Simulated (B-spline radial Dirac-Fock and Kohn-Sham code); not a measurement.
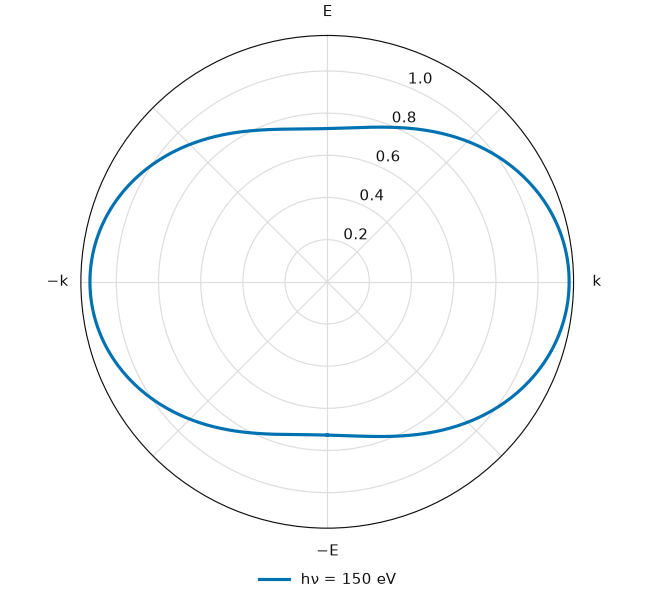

Angular distribution of photoelectrons from P3 (6p3/2) in the plane of the polarisation E (up) and the photon direction k (right), relative to an isotropic one. It refers to the actinium atom. The calculation used a Dirac–Hartree–Slater potential; 1 + βP₂(cos θ) + (δ + γ cos²θ) sin θ cos φ with E1 and E1–E2 terms (a B-spline radial code). Open shells are averaged over j.

Question: What are β, γ and δ at 150 eV?

Answer: β = −0.273, γ = 0.007, δ = 0.011.

Question: Is the pattern at 150 eV symmetric between forward and backward?

Answer: Nearly; the non-dipole terms change it by under 5 % at 45° from E.
